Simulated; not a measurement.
# F4Fe: levels of theory

Aim: for F4Fe, compare levels of theory; the runs are relaxing the atoms, batch in weak fields and harmonic vibrations.

Method: DFT unrestricted PBE, scalar-relativistic (X2C), Gaussian basis x2c-TZVPPall, and further levels as typed in the inputs.

1 further run of the same task is left out (it didn't finish).

## (1) The starting structure

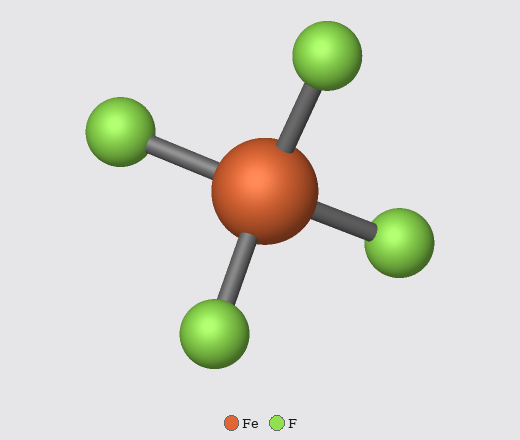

The starting structure, seen face on (iron orange, fluorine green).

As a file:

```xyz
5

Fe   -0.0041   -0.0033    0.0008
F     1.5725   -0.0022    0.6960
F    -1.5882    0.0185    0.6966
F    -0.0009    1.5833   -0.7050
F    -0.0098   -1.5896   -0.6917
```

## (2) Relaxing the atoms: F4Fe

input.yaml reads:

```yaml
relax:
  f_tol: 0.001
  max_steps: 200
crystal:
  periodic: [false, false, false]
  atoms:
    - { symbol: Fe, position_ang: [-0.004148, -0.003334, 0.000811] }
    - { symbol: F, position_ang: [1.572523, -0.002186, 0.696022] }
    - { symbol: F, position_ang: [-1.588205, 0.018494, 0.696598] }
    - { symbol: F, position_ang: [-0.00086, 1.583313, -0.704968] }
    - { symbol: F, position_ang: [-0.009827, -1.589622, -0.69166] }
magnetization:
  spin_polarized: true
  initial_magnetization: 2
basis:
  gaussian: { orbitals: x2c-TZVPPall }
hamiltonian:
  xc: pbe
output:
  orbitals: {}
```

Launch:

```sh
$ dft run input.yaml --threads 4 --pin off --max-ram 8192MiB --backend cpu --events-out ev --progress --plain --runs-dir out
```

What it wrote (excerpt; [...] marks lines left out):

```text
Warning: RAYON_NUM_THREADS=4 ignored (pool sized by the plan → 4); use --threads N
[...]
Functional definition: PBE
[...]
1098 factors; their error is unknown
[...]
mean field -45498.87030763 eV, -1672.0526435633 hartree, gradient 4.2e-7 eV, S^2 2.791117; 10 other end points of the search recorded, 0 dependent functions left out
[...]
reference -45498.87034532 eV, -1672.0526449484 hartree; 32, 30 occupied and 156, 158 virtual orbitals, 1098 factors
relax step   1: F+E_penalty+E_count = -45498.87030763 eV  Δ(F+E_penalty+E_count) = +0.000e0 eV  max|allowed force component| = 4.713e-1 eV/Å  Δτ_max = 0.0000 Å  (842 SCF iters, accepted)
[...]
relax step   6: F+E_penalty+E_count = -45498.93799007 eV  Δ(F+E_penalty+E_count) = -1.741e-5 eV  max|allowed force component| = 2.808e-2 eV/Å  Δτ_max = 0.0085 Å  (123 SCF iters, accepted)
[...]
relax step   7: F+E_penalty+E_count = -45498.93803674 eV  Δ(F+E_penalty+E_count) = -4.667e-5 eV  max|allowed force component| = 7.309e-4 eV/Å  Δτ_max = 0.0033 Å  (103 SCF iters, accepted)
1098 factors; their error is unknown
[...]
mean field -45498.93803674 eV, -1672.0551325625 hartree, gradient 5.2e-6 eV, S^2 2.670129; 12 other end points of the search recorded, 0 dependent functions left out
[...]
reference -45498.93807463 eV, -1672.0551339547 hartree; 32, 30 occupied and 156, 158 virtual orbitals, 1098 factors
Total energy: -45498.93807463 eV, -1672.0551339547 hartree
Relativity: scalar
Atom 0 at    -0.004231     0.000750    -0.107562 Å, force     0.000497     0.000112     0.000620 eV/Å
Atom 1 at     1.512262    -0.002073     0.679053 Å, force    -0.000731     0.000057    -0.000274 eV/Å
Atom 2 at    -1.526145     0.011962     0.678017 Å, force     0.000603    -0.000135    -0.000332 eV/Å
Atom 3 at     0.001313     1.639500    -0.635043 Å, force    -0.000101    -0.000567    -0.000017 eV/Å
Atom 4 at    -0.013715    -1.643474    -0.617662 Å, force    -0.000268     0.000532     0.000002 eV/Å
Dipole moment:    -0.002499    -0.000631    -0.119323 e Å
```

It took 81 s on 4 threads of Arm Neoverse V2, shared host; peak memory 0.57 GiB.

The steps of the relaxation:

| step | energy from step 1 (eV) | largest force component (eV/Å) |
| --- | --- | --- |
| 1 | 0.0000 | 0.4713 |
| 2 | -0.0313 | 0.3605 |
| 3 | -0.0662 | 0.0955 |
| 4 | -0.0670 | 0.0950 |
| 5 | -0.0677 | 0.0189 |
| 6 | -0.0677 | 0.0281 |
| 7 | -0.0677 | 0.0007 |

Step 1 is the start.

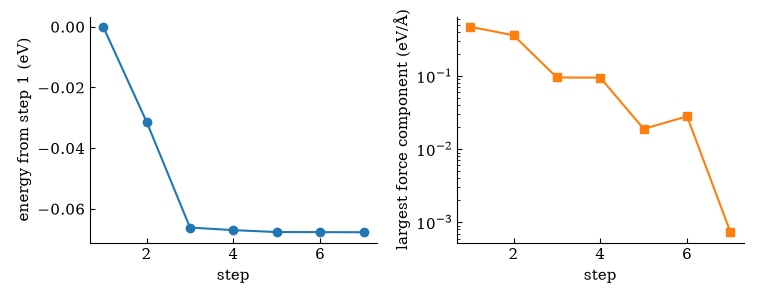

Energy and largest force along the relaxation.

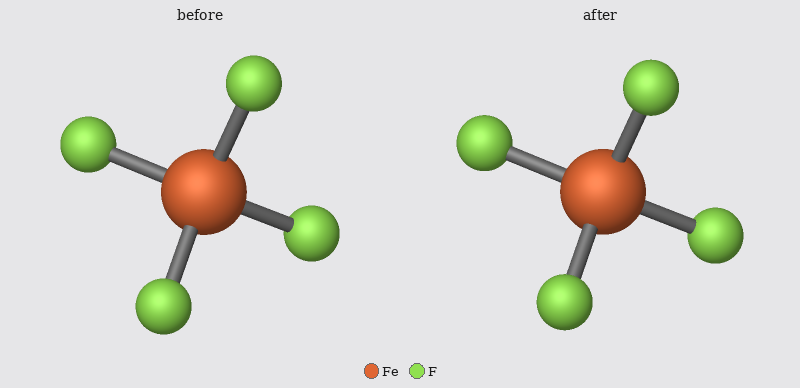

The structure before (left) and after (right) the relaxation, drawn at the same scale.

Before: Bond lengths: Fe1–F2 1.723 Å, Fe1–F3 1.730 Å, Fe1–F4 1.737 Å, Fe1–F5 1.731 Å. Angles: F2–Fe1–F3 132.5°, F2–Fe1–F4 99.3°, F2–Fe1–F5 99.5°, F3–Fe1–F4 98.8°, F3–Fe1–F5 99.8°, F4–Fe1–F5 132.4°.

After: Bond lengths: Fe1–F2 1.708 Å, Fe1–F3 1.713 Å, Fe1–F4 1.722 Å, Fe1–F5 1.722 Å. Angles: F2–Fe1–F3 125.3°, F2–Fe1–F4 98.0°, F2–Fe1–F5 98.0°, F3–Fe1–F4 97.9°, F3–Fe1–F5 97.9°, F4–Fe1–F5 144.9°.

## (3) Batch in weak fields

It takes final geometries of earlier steps.

input.yaml reads:

```yaml
magnetization:
  spin_polarized: true
  initial_magnetization: 2
hamiltonian:
  xc: pbe
batch:
  members: [f0p.yaml, f0m.yaml, f1p.yaml, f1m.yaml, f2p.yaml, f2m.yaml]
output:
  forces: true
# f0m.yaml, one of 6 members:
crystal:
  periodic: [false, false, false]
  atoms:
    - { symbol: Fe, position_ang: [-0.00423098, 0.00074988, -0.10756221] }
    - { symbol: F, position_ang: [1.5122618, -0.00207294, 0.67905312] }
    - { symbol: F, position_ang: [-1.52614528, 0.01196213, 0.6780171] }
    - { symbol: F, position_ang: [0.00131281, 1.63950031, -0.63504318] }
    - { symbol: F, position_ang: [-0.01371536, -1.64347439, -0.61766182] }
basis:
  gaussian:
    orbitals: x2c-TZVPPall
    point_charges:
      - { charge: 2.500062, position_ang: [59.993897, 0.001333, -0.000639] }
      - { charge: -2.500062, position_ang: [-60.006103, 0.001333, -0.000639] }
```

What it wrote (excerpt; [...] marks lines left out):

```text
Warning: RAYON_NUM_THREADS=4 ignored (pool sized by the plan → 4); use --threads N
[...]
Functional definition: PBE
[...]
Member 2: Total energy: -45498.93814901 eV, -1672.0551366882 hartree
Member 2: Relativity: scalar
Member 2: Atom 0 at    -0.004231     0.000750    -0.107562 Å, force     0.000535     0.044013     0.000547 eV/Å
Member 2: Atom 1 at     1.512262    -0.002073     0.679053 Å, force    -0.000707    -0.004071    -0.000273 eV/Å
Member 2: Atom 2 at    -1.526145     0.011962     0.678017 Å, force     0.000663    -0.004400    -0.000370 eV/Å
Member 2: Atom 3 at     0.001313     1.639500    -0.635043 Å, force    -0.000055    -0.018228     0.004360 eV/Å
Member 2: Atom 4 at    -0.013715    -1.643474    -0.617662 Å, force    -0.000436    -0.017325    -0.004264 eV/Å
Member 2: Dipole moment:    -0.002496     0.008042    -0.119341 e Å
Member 3: Total energy: -45498.93817393 eV, -1672.0551376041 hartree
[...]
Member 4: Atom 2 at    -1.526145     0.011962     0.678017 Å, force     0.005853    -0.000184    -0.008411 eV/Å
Member 4: Atom 3 at     0.001313     1.639500    -0.635043 Å, force    -0.000145     0.004311    -0.006553 eV/Å
Member 4: Atom 4 at    -0.013715    -1.643474    -0.617662 Å, force    -0.000360    -0.004220    -0.006434 eV/Å
Member 4: Dipole moment:    -0.002526    -0.000646    -0.113716 e Å
Member 5: Total energy: -45498.94051868 eV, -1672.0552237718 hartree
Member 5: Relativity: scalar
Member 5: Atom 0 at    -0.004231     0.000750    -0.107562 Å, force     0.000125     0.000187    -0.028705 eV/Å
Member 5: Atom 1 at     1.512262    -0.002073     0.679053 Å, force     0.004768     0.000056     0.007996 eV/Å
Member 5: Atom 2 at    -1.526145     0.011962     0.678017 Å, force    -0.004662    -0.000094     0.007783 eV/Å
Member 5: Atom 3 at     0.001313     1.639500    -0.635043 Å, force    -0.000051    -0.005420     0.006494 eV/Å
Member 5: Atom 4 at    -0.013715    -1.643474    -0.617662 Å, force    -0.000180     0.005272     0.006419 eV/Å
Member 5: Dipole moment:    -0.002473    -0.000615    -0.124928 e Å
```

Run time: 2.1 min. Hardware: 4 threads of Arm Neoverse V2, shared host; peak memory 1.8 GiB.

## (4) Harmonic vibrations

It takes the final geometry of step 3.

input.yaml reads:

```yaml
crystal:
  periodic: [false, false, false]
  atoms:
    - { symbol: Fe, position_ang: [-0.00423098, 0.00074988, -0.10756221] }
    - { symbol: F, position_ang: [1.5122618, -0.00207294, 0.67905312] }
    - { symbol: F, position_ang: [-1.52614528, 0.01196213, 0.6780171] }
    - { symbol: F, position_ang: [0.00131281, 1.63950031, -0.63504318] }
    - { symbol: F, position_ang: [-0.01371536, -1.64347439, -0.61766182] }
magnetization:
  spin_polarized: true
  initial_magnetization: 2
basis:
  gaussian: { orbitals: x2c-TZVPPall }
hamiltonian:
  xc: pbe
phonons: {}
```

Launch:

```sh
$ dft run input.yaml --threads 4 --pin off --max-ram 8192MiB --backend cpu --events-out ev --progress --plain --runs-dir out
```

What it wrote (excerpt; [...] marks lines left out):

```text
Warning: RAYON_NUM_THREADS=4 ignored (pool sized by the plan → 4); use --threads N
[...]
Functional definition: PBE
[...]
1098 factors; their error is unknown
[...]
mean field -45498.93803681 eV, -1672.0551325650 hartree, gradient 9.4e-6 eV, S^2 2.670129; 10 other end points of the search recorded, 0 dependent functions left out
[...]
reference -45498.93807470 eV, -1672.0551339572 hartree; 32, 30 occupied and 156, 158 virtual orbitals, 1098 factors
[...]
1098 factors; their error is unknown
mean field -45498.93790103 eV, -1672.0551275751 hartree, gradient 3.4e-6 eV, S^2 2.670326; 0 other end points of the search recorded, 0 dependent functions left out
[...]
reference -45498.93793892 eV, -1672.0551289673 hartree; 32, 30 occupied and 156, 158 virtual orbitals, 1098 factors
[...]
1098 factors; their error is unknown
[...]
1098 factors; their error is unknown
mean field -45498.93802701 eV, -1672.0551322048 hartree, gradient 1.0e-6 eV, S^2 2.670403; 0 other end points of the search recorded, 0 dependent functions left out
[...]
reference -45498.93806489 eV, -1672.0551335970 hartree; 32, 30 occupied and 156, 158 virtual orbitals, 1098 factors
Total energy: -45498.93807470 eV, -1672.0551339572 hartree
Relativity: scalar
Atom 0 at    -0.004231     0.000750    -0.107562 Å, force     0.000500     0.000109     0.000620 eV/Å
Atom 1 at     1.512262    -0.002073     0.679053 Å, force    -0.000733     0.000059    -0.000276 eV/Å
Atom 2 at    -1.526145     0.011962     0.678017 Å, force     0.000600    -0.000139    -0.000330 eV/Å
Atom 3 at     0.001313     1.639500    -0.635043 Å, force    -0.000098    -0.000563    -0.000018 eV/Å
Atom 4 at    -0.013715    -1.643474    -0.617662 Å, force    -0.000270     0.000534     0.000003 eV/Å
Dipole moment:    -0.002499    -0.000630    -0.119323 e Å
Vibrations: 121.28 192.49 197.82 241.57 248.75 633.78 649.91 740.03 745.63 cm⁻¹, zero-point energy 0.233788 eV
```

Wall time 64 s (4 threads of Arm Neoverse V2, shared host); peak memory 0.53 GiB.

Harmonic frequencies from the force constants, with rigid motions projected out (i: imaginary):

```
mode  cm⁻¹  IR (km/mol)
   1   121          3.2
   2   192         19.6
   3   198          0.2
   4   242          5.0
   5   249          7.5
   6   634         46.0
   7   650          9.8
   8   740        112.8
   9   745        168.9
```

## (5) Relaxing the atoms: unrestricted r2SCAN (X2C), Gaussian basis x2c-TZVPPall

input.yaml reads:

```yaml
relax:
  f_tol: 0.001
  max_steps: 200
crystal:
  periodic: [false, false, false]
  atoms:
    - { symbol: Fe, position_ang: [-0.004148, -0.003334, 0.000811] }
    - { symbol: F, position_ang: [1.572523, -0.002186, 0.696022] }
    - { symbol: F, position_ang: [-1.588205, 0.018494, 0.696598] }
    - { symbol: F, position_ang: [-0.00086, 1.583313, -0.704968] }
    - { symbol: F, position_ang: [-0.009827, -1.589622, -0.69166] }
magnetization:
  spin_polarized: true
  initial_magnetization: 2
basis:
  gaussian: { orbitals: x2c-TZVPPall }
hamiltonian:
  xc: r2scan
```

Launch:

```sh
$ dft run input.yaml --threads 4 --pin off --max-ram 8192MiB --backend cpu --events-out ev --progress --plain --runs-dir out
```

What it wrote (excerpt; [...] marks lines left out):

```text
Warning: RAYON_NUM_THREADS=4 ignored (pool sized by the plan → 4); use --threads N
[...]
Functional definition: r2SCAN
[...]
1098 factors; their error is unknown
[...]
mean field -45509.72033197 eV, -1672.4513746034 hartree, gradient 8.2e-7 eV, S^2 2.862765; 10 other end points of the search recorded, 0 dependent functions left out
[...]
reference -45509.72034528 eV, -1672.4513750928 hartree; 32, 30 occupied and 156, 158 virtual orbitals, 1098 factors
relax step   1: F+E_penalty+E_count = -45509.72033197 eV  Δ(F+E_penalty+E_count) = +0.000e0 eV  max|allowed force component| = 9.301e-1 eV/Å  Δτ_max = 0.0000 Å  (619 SCF iters, accepted)
[...]
relax step   3: F+E_penalty+E_count = -45509.84068195 eV  Δ(F+E_penalty+E_count) = -5.128e-2 eV  max|allowed force component| = 2.034e-1 eV/Å  Δτ_max = 0.0632 Å  (172 SCF iters, accepted)
[...]
1098 factors; their error is unknown
[...]
mean field -45509.84342042 eV, -1672.4558980206 hartree, gradient 1.3e-5 eV, S^2 2.755383; 12 other end points of the search recorded, 0 dependent functions left out
[...]
reference -45509.84343393 eV, -1672.4558985170 hartree; 32, 30 occupied and 156, 158 virtual orbitals, 1098 factors
Total energy: -45509.84343393 eV, -1672.4558985170 hartree
Relativity: scalar
Atom 0 at    -0.003984     0.000715    -0.115509 Å, force    -0.000268     0.000311     0.000242 eV/Å
Atom 1 at     1.491570    -0.002002     0.675494 Å, force     0.000106     0.000056     0.000056 eV/Å
Atom 2 at    -1.509091     0.011859     0.677872 Å, force    -0.000068     0.000022     0.000117 eV/Å
Atom 3 at     0.002987     1.622817    -0.629143 Å, force     0.000135     0.000506    -0.000133 eV/Å
Atom 4 at    -0.011999    -1.626723    -0.611911 Å, force     0.000095    -0.000895    -0.000282 eV/Å
Dipole moment:     0.006781    -0.000871    -0.156066 e Å
```

Run time: 3.6 min. Hardware: 4 threads of Arm Neoverse V2, shared host; peak memory 0.61 GiB.

Step by step:

```
step  E - E(step 1) (eV)  largest force component (eV/Å)
   1              0.0000                          0.9301
   2             -0.0691                          0.4914
   3             -0.1204                          0.2034
   4             -0.1226                          0.0215
   5             -0.1230                          0.0095
   6             -0.1231                          0.0080
   7             -0.1231                          0.0049
   8             -0.1231                          0.0010
   9             -0.1231                          0.0009
```

Step 1 is the start.

Before: Bond lengths: Fe1–F2 1.723 Å, Fe1–F3 1.730 Å, Fe1–F4 1.737 Å, Fe1–F5 1.731 Å. Angles: F2–Fe1–F3 132.5°, F2–Fe1–F4 99.3°, F2–Fe1–F5 99.5°, F3–Fe1–F4 98.8°, F3–Fe1–F5 99.8°, F4–Fe1–F5 132.4°.

After: Bond lengths: Fe1–F2 1.692 Å, Fe1–F3 1.701 Å, Fe1–F4 1.701 Å, Fe1–F5 1.701 Å. Angles: F2–Fe1–F3 124.3°, F2–Fe1–F4 98.0°, F2–Fe1–F5 98.0°, F3–Fe1–F4 97.9°, F3–Fe1–F5 97.9°, F4–Fe1–F5 145.5°.

[end of part 1 of 2]
